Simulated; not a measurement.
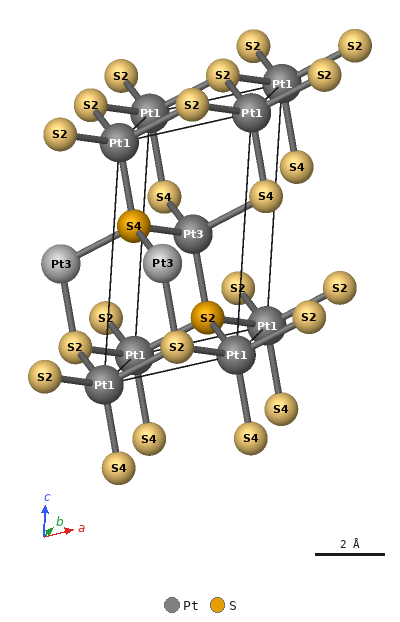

Fig. 1: The input geometry (ball-and-stick view of the reduced cell, seen slightly off an axis; neighbours outside the cell are drawn fainter; atoms are numbered from 1 in the order of the input). An atom can appear more than once, as a periodic image. Near neighbours in the periodic cell (some may lie outside the picture): Pt has 4 S at 2.51 Å; S has 4 Pt at 2.51 Å.

**PtS: single-point calculation**

The run: single-point calculation of PtS (4 atoms in the cell). Method and program: DFT LDA+U, scalar-relativistic, plane waves, PAW, Ueff = 1 eV on Pt atom 1 d; Ueff = 1 eV on Pt atom 3 d.

The structure was built on a prototype by a generator; it need not be a known phase. The run did not end well. It belongs to a series of runs on one base structure; here: antiferromagnetic directions held. Figures and captions count atoms from 1; the log counts them from 0 in places.

Input
```yaml
crystal:
  lattice:
    - [0.0, 2.89540833, 2.89540833]
    - [2.89540833, 0.0, 2.89540833]
    - [5.79081666, 5.79081666, 0.0]
  atoms:
    - { symbol: Pt, position: [0.0, 0.0, 0.0], spin: 2.0 }
    - { symbol: S, position: [0.25, 0.25, 0.125] }
    - { symbol: Pt, position: [0.0, 0.0, 0.5], spin: -2.0 }
    - { symbol: S, position: [0.25, 0.25, 0.625] }
basis:
  ecutwfc: 420
  ecutrho_ratio: 4
kpoints:
  mp_grid: { grid: [6, 6, 6] }
hamiltonian:
  xc: lda
  hubbard:
    sites:
      - { site: 0, l: d, u_eff: 1.0, starting_ns: [{ spin: up, occupation_matrix: s0up }, { spin: down, occupation_matrix: s0down }] }
      - { site: 2, l: d, u_eff: 1.0, starting_ns: [{ spin: up, occupation_matrix: s2up }, { spin: down, occupation_matrix: s2down }] }
    occupation_matrices:
      s0up:
        matrix:
          - [0.97, 0.0, 0.0, 0.0, 0.0]
          - [0.0, 0.97, 0.0, 0.0, 0.0]
          - [0.0, 0.0, 0.97, 0.0, 0.0]
          - [0.0, 0.0, 0.0, 0.97, 0.0]
          - [0.0, 0.0, 0.0, 0.0, 0.97]
      s0down:
        matrix:
          - [0.97, 0.00028, 0.00051, 0.0, -0.00075]
          - [0.00028, 0.32044, 0.30623, 0.00073, 0.3184]
          - [0.00051, 0.30623, 0.33213, -0.00059, 0.32453]
          - [0.0, 0.00073, -0.00059, 0.97, -0.00013]
          - [-0.00075, 0.3184, 0.32453, -0.00013, 0.35743]
      s2up:
        matrix:
          - [0.97, 0.00028, 0.00051, 0.0, -0.00075]
          - [0.00028, 0.32044, 0.30623, 0.00073, 0.3184]
          - [0.00051, 0.30623, 0.33213, -0.00059, 0.32453]
          - [0.0, 0.00073, -0.00059, 0.97, -0.00013]
          - [-0.00075, 0.3184, 0.32453, -0.00013, 0.35743]
      s2down:
        matrix:
          - [0.97, 0.0, 0.0, 0.0, 0.0]
          - [0.0, 0.97, 0.0, 0.0, 0.0]
          - [0.0, 0.0, 0.97, 0.0, 0.0]
          - [0.0, 0.0, 0.0, 0.97, 0.0]
          - [0.0, 0.0, 0.0, 0.0, 0.97]
    ns_hold: { iters: 8 }
scf:
  occupations: { method: gaussian, width: 0.05 }
  lower_state_search: "off"
  max_iter: 150
output:
  forces: true
  stress: true
  eigenvalues: true
  populations: true
  hubbard: { sites: [{ site: 0, l: d }, { site: 2, l: d }] }
magnetization:
  spin_polarized: true
  spin_locking: { lock_directions: true }
```

Run on 2 threads of Arm Neoverse N1, 16 GiB of memory available, shared host.

Run as:
```bash
dft run input.yaml --threads 2 --pin off --max-ram 3072MiB --backend cpu --events-out ev --progress --plain --runs-dir out
```

What the program printed
```
Warning: crystal.symmetry: narrowed to the stabiliser of the occupation matrices — unitary ops 6 → 1, anti-unitary 6 → 1; lowered by the specified shells (site 0, l: d), (site 2, l: d); largest admitted image defect 4.4e-16, smallest excluded 1.2e-2 — at a splitting's scale: the group the occupation matrices' own texture admits
Warning: output.stress: scf.convergence.dr2_threshold = 1e-7 eV (the SCF's general default) is looser than the 4e-10 eV advised for a printed stress (1e-10 eV for each atom of the cell: 4). What an SCF threshold leaves in a stress goes as its square root, and in the free energy as the threshold itself, and one threshold admits the most on a small cell: of the crystals measured, under no hybrid functional and no lock of the moments, on runs that ended without the residual-converged pass, on stresses that held no estimate of that error, the worst erred by over 100 MPa in a component at 1e-7 eV an atom and by under 5 at 1e-10. Set scf.convergence.dr2_threshold to 4e-10 eV or tighter. The threshold is an SCF's pass mark: one that does not reach it within its budget of iterations ends unconverged, or closes short of it on a stop that the run arms, and scf.convergence.dr2_threshold's page says what that costs each kind of run
Warning: output.stress: the lock of the moments that magnetization.spin_locking holds to the close lets an SCF meet its threshold on dr2 anywhere within the lock's freeze window, and the stress can move with the moments there: no threshold on dr2 bounds that. The window is the square root of the freeze energy over magnetization.spin_locking.lambda. Set magnetization.spin_locking.freeze_energy_tol to 1e-7 of magnetization.spin_locking.lambda or tighter (1e-7 eV at magnetization.spin_locking.lambda's default), and hold the SCF's own gates tight with it: the threshold on dr2 and, on a non-collinear run, whose gate on the magnetisation can be let go, scf.convergence.magnetization_residual_energy_tol, under 2e-7 eV over the cell's volume in cubic angstroms (a run under these bars is not thereby shown to hold its stress)
Pt: projections on atomic orbitals take those of the free atom [Kr 4d10 4f14] 5s2 5p6 5d9 6s1, of charge +0.00 (hamiltonian.pseudopotentials.projection_atoms); the dataset's partial waves leave at most 9.1e-5 of an orbital's norm unspanned inside its sphere
S: projections on atomic orbitals take those of the free atom [Ne] 3s2 3p4, of charge +0.00 (hamiltonian.pseudopotentials.projection_atoms); the dataset's partial waves leave at most 1.6e-7 of an orbital's norm unspanned inside its sphere
Engine: dft, aarch64-unknown-linux-gnu
Pseudopotentials: kind: paw
Pseudopotential: Pt, paw, valence charge 18, recommended cutoff 420 eV (normal), Pt.paw
Pseudopotential: S, paw, valence charge 6, recommended cutoff 420 eV (normal), S.paw
Functional definition: SPW92
  exchange = slater_x
  correlation = pw_c
Crystal: 4 atoms, lattice volume = 97.093 Å³
Basis set: ecut = 420 eV, 1901 PW (Γ)
Bands: 32, of which v1, the nominal top of the filled ones, is band 24 counted from 1 (23 counted from 0)
Symmetry: 1 space group operations
k-points: 112 of 216 (time reversal used)
Non-local potential: Pt, projectors of the file, l = 0: 3, l = 1: 2, l = 2: 2, l = 3: 1
Non-local potential: S, projectors of the file, l = 0: 2, l = 1: 2, l = 2: 2
PAW form: soft (Blöchl's): semilocal exchange-correlation on the pseudo side does not see the compensation charge
PAW frozen core: Pt, regenerated for the run's functional, and the local potential with it (the file was generated under x = pbe(κ = 0.804, μ = 0.2195149727645171), c = pbe(β = 0.06672455060314922))
PAW frozen core: S, regenerated for the run's functional, and the local potential with it (the file was generated under x = pbe(κ = 0.804, μ = 0.2195149727645171), c = pbe(β = 0.06672455060314922))
PAW one-centre angular grid: Pt, 590 points (default); XC on 64 Gauss nodes
PAW one-centre angular grid: S, 110 points (default); XC on 64 Gauss nodes
Initial density: superposition of atomic densities (chi_scale 0.1, normalization cell)
Starting moments: Σ|m| = 4 μB on 2 of 4 sites
Initial wavefunctions: pseudopotential atomic-orbital guess
Functional: x = slater, c = lda
SCF iter   1: F=-26222.424198 eV  HF=-26225.477348 eV  |F-HF|=3.05e0  |Δ(HF+E_count)|=         —  Δρ=5.36e-2 (↑5.36e-2 ↓5.36e-2)  dr2=3.97e0  dr2_m=1.81e0  M=0.000 μB ∫|m|=2.107 μB  β_m=0.30  ethr=3.10e-3  ⟨swp⟩=5.5  Hψ=29128  notcnv=0
preconditioner: auto → Kerker (q_TF=auto, 2.426 Å⁻¹)  [metal: Δε(μ)=0.040 eV  Ē_g=8.635 eV  σ=0.050 eV  W_gap=0.42  n_scr=28 (ndim 8)  ℏωp=21.3 eV  f_vac=0.047  D(μ)=3.23/eV (n_scr^D=28)]
spin=Collinear: Kerker preconditioning applied to the charge; magnetization (m = ρ↑ − ρ↓) channel mixes plain (no charge-response kernel on spin).
SCF iter   2: F=-26224.564371 eV  HF=-26224.998080 eV  |F-HF|=4.34e-1  |Δ(HF+E_count)|=   4.79e-1  Δρ=3.90e-2 (↑3.90e-2 ↓3.90e-2)  dr2=8.58e-1  dr2_m=1.14e0  M=0.000 μB ∫|m|=1.776 μB  β_m=0.57  ethr=3.10e-3  ⟨swp⟩=2.5  Hψ=11356  notcnv=0  defer=656
SCF iter   3: F=-26225.113765 eV  HF=-26225.092001 eV  |F-HF|=2.18e-2  |Δ(HF+E_count)|=   9.39e-2  Δρ=1.16e-2 (↑1.16e-2 ↓1.16e-2)  dr2=1.70e-2  dr2_m=1.12e-1  M=-0.000 μB ∫|m|=1.283 μB  β_m=0.71  ethr=1.79e-3  ⟨swp⟩=2.0  Hψ=9366  notcnv=0  defer=656
SCF iter   4: F=-26225.124484 eV  HF=-26225.124147 eV  |F-HF|=3.38e-4  |Δ(HF+E_count)|=   3.21e-2  Δρ=1.09e-3 (↑1.09e-3 ↓1.08e-3)  dr2=3.71e-4  dr2_m=8.28e-4  M=0.000 μB ∫|m|=1.124 μB  β_m=0.86  ethr=3.55e-5  ⟨swp⟩=2.1  Hψ=13615  notcnv=0  defer=644
SCF iter   5: F=-26225.124666 eV  HF=-26225.124714 eV  |F-HF|=4.82e-5  |Δ(HF+E_count)|=   5.67e-4  Δρ=2.04e-4 (↑1.77e-4 ↓2.04e-4)  dr2=8.59e-5  dr2_m=2.01e-5  M=-0.000 μB ∫|m|=1.102 μB  β_m=0.91  ethr=7.73e-7  ⟨swp⟩=2.0  Hψ=11465  notcnv=0  defer=644
SCF iter   6: F=-26225.124703 eV  HF=-26225.124716 eV  |F-HF|=1.29e-5  |Δ(HF+E_count)|=   2.15e-6  Δρ=6.37e-5 (↑6.37e-5 ↓4.00e-5)  dr2=1.97e-5  dr2_m=5.88e-7  M=0.001 μB ∫|m|=1.099 μB  β_m=0.95  ethr=1.79e-7  ⟨swp⟩=2.5  Hψ=9781  notcnv=0  defer=644
SCF iter   7: F=-26225.124698 eV  HF=-26225.124717 eV  |F-HF|=1.94e-5  |Δ(HF+E_count)|=   1.28e-6  Δρ=5.74e-5 (↑4.67e-5 ↓5.74e-5)  dr2=2.33e-5  dr2_m=2.72e-7  M=-0.001 μB ∫|m|=1.099 μB  β_m=0.86  ethr=4.11e-8  ⟨swp⟩=2.3  Hψ=8686  notcnv=0  defer=644
SCF iter   8: F=-26225.124716 eV  HF=-26225.124716 eV  |F-HF|=9.91e-8  |Δ(HF+E_count)|=   1.22e-6  Δρ=9.57e-6 (↑9.10e-6 ↓9.57e-6)  dr2=6.09e-7  dr2_m=1.25e-8  M=0.000 μB ∫|m|=1.098 μB  β_m=0.93  ethr=4.11e-8  ⟨swp⟩=1.0  Hψ=6524  notcnv=0  defer=644
SCF iter   9: F=-26225.124716 eV  HF=-26225.124716 eV  |F-HF|=1.75e-10  |Δ(HF+E_count)|=   1.57e-7  Δρ=3.84e-6 (↑3.40e-6 ↓3.84e-6)  dr2=4.99e-8  dr2_m=4.03e-9  M=0.000 μB ∫|m|=1.098 μB  β_m=0.93  ethr=2.08e-10  ⟨swp⟩=9.2  Hψ=30078  notcnv=0
Mixer restart at iter 9: flushing history
SCF iter  10: F=-26226.149643 eV  HF=-26225.124864 eV  |F-HF|=1.02e0  |Δ(HF+E_count)|=         —  Δρ=2.08e-5 (↑2.08e-5 ↓1.67e-5)  dr2=2.72e-6  dr2_m=4.52e-8  M=0.000 μB ∫|m|=1.099 μB  β_m=0.93  ethr=1.04e-10  ⟨swp⟩=2.0  Hψ=11494  notcnv=0
SCF iter  11: F=-26226.279156 eV  HF=-26226.268477 eV  |F-HF|=1.07e-2  |Δ(HF+E_count)|=    1.14e0  Δρ=9.04e-3 (↑8.99e-3 ↓9.04e-3)  dr2=6.16e-2  dr2_m=5.38e-2  M=-0.000 μB ∫|m|=0.588 μB  β_m=0.18  ethr=1.04e-10  ⟨swp⟩=5.8  Hψ=23695  notcnv=0
SCF iter  12: F=-26226.300858 eV  HF=-26226.281868 eV  |F-HF|=1.90e-2  |Δ(HF+E_count)|=   1.34e-2  Δρ=7.84e-3 (↑7.82e-3 ↓7.84e-3)  dr2=3.31e-2  dr2_m=4.33e-2  M=0.000 μB ∫|m|=0.532 μB  β_m=0.23  ethr=1.04e-10  ⟨swp⟩=6.0  Hψ=30085  notcnv=0
SCF iter  13: F=-26226.313868 eV  HF=-26226.294100 eV  |F-HF|=1.98e-2  |Δ(HF+E_count)|=   1.22e-2  Δρ=5.88e-3 (↑5.81e-3 ↓5.88e-3)  dr2=1.89e-2  dr2_m=2.50e-2  M=0.000 μB ∫|m|=0.444 μB  β_m=0.33  ethr=1.04e-10  ⟨swp⟩=5.9  Hψ=27820  notcnv=0
SCF iter  14: F=-26226.331649 eV  HF=-26226.317853 eV  |F-HF|=1.38e-2  |Δ(HF+E_count)|=   2.38e-2  Δρ=3.78e-3 (↑3.78e-3 ↓3.55e-3)  dr2=2.06e-3  dr2_m=1.09e-2  M=-0.000 μB ∫|m|=0.311 μB  β_m=0.82  ethr=1.04e-10  ⟨swp⟩=5.5  Hψ=26246  notcnv=0
SCF iter  15: F=-26226.338887 eV  HF=-26226.340656 eV  |F-HF|=1.77e-3  |Δ(HF+E_count)|=   2.28e-2  Δρ=5.63e-4 (↑4.45e-4 ↓5.63e-4)  dr2=1.95e-3  dr2_m=2.87e-5  M=-0.000 μB ∫|m|=0.010 μB  β_m=0.78  ethr=1.04e-10  ⟨swp⟩=5.2  Hψ=26183  notcnv=0
Error: SIGTERM received: cancelled by the caller after 15 completed SCF iterations
```

What the run reported

```json
{"quantity": "outcome", "value": "stopped at the time limit"}
{"quantity": "space group (tolerance 0.01 Å)", "value": "F-43m (216)"}
{"quantity": "wall time", "value": "98 s (CPU time 3.3 min)"}
{"quantity": "peak memory", "value": "0.77 GiB"}
```

Diagnosis

The run was cut off by its time limit, so the output is incomplete. Notes on the run: the SCF threshold is looser than advised for the printed stress; the occupation matrices lower the symmetry.
